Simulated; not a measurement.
```yaml
atoms:
  - { symbol: C, position_ang: [0.6934, 1.1237, -0.7647] }
  - { symbol: C, position_ang: [-0.7496, 1.6037, -0.9594] }
  - { symbol: C, position_ang: [-1.7344, 0.4787, -1.2868] }
  - { symbol: Li, position_ang: [4.3282, 1.8076, -0.0202] }
  - { symbol: Si, position_ang: [1.9772, 2.5039, -0.3499] }
  - { symbol: H, position_ang: [1.3750, 3.2221, 0.8408] }
  - { symbol: H, position_ang: [1.7867, 3.5278, -1.4505] }
  - { symbol: H, position_ang: [1.0371, 0.5977, -1.6756] }
  - { symbol: H, position_ang: [0.7287, 0.3679, 0.0427] }
  - { symbol: H, position_ang: [-1.0830, 2.1309, -0.0478] }
  - { symbol: H, position_ang: [-0.7750, 2.3606, -1.7636] }
  - { symbol: H, position_ang: [-2.7615, 0.8577, -1.4203] }
  - { symbol: H, position_ang: [-1.4477, -0.0434, -2.2157] }
  - { symbol: H, position_ang: [-1.7588, -0.2757, -0.4819] }
```

Geometry: B3LYP-D3(BJ)/def2-SVP.

The calculation used isolated molecule in a Gaussian basis; Kohn-Sham density functional theory, functional PBE0.

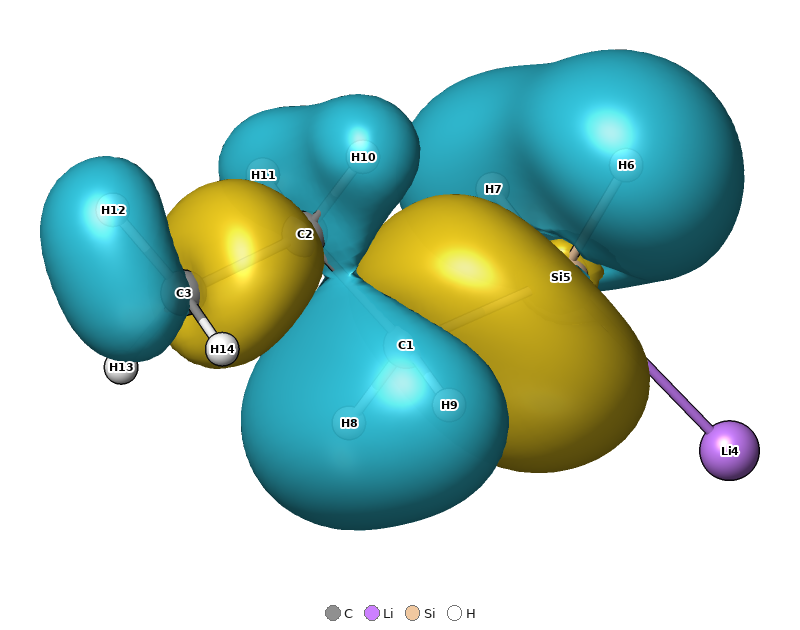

C3H9LiSi. The HOMO−1 at ±0.06 Å⁻³ᐟ² (yellow and cyan are the two phases), seen at a tilt.

> What is the character of this orbital?

It lies mainly on C1 (about 35 %), Si5 (about 30 %), H6 (about 5 %) and H7 (about 5 %). Its energy is −7.28 eV.

The run behind this (14 atoms in its input) took 19 s of wall time on 2 threads of Intel Xeon at 2.5 GHz (Skylake/Cascade Lake). Launch command: `dft run input.yaml --threads 2 --pin off --max-ram 4350MiB --events-out events.jsonl --progress --plain --runs-dir runs`. The host was shared, so the time is rough. The program was a development build.
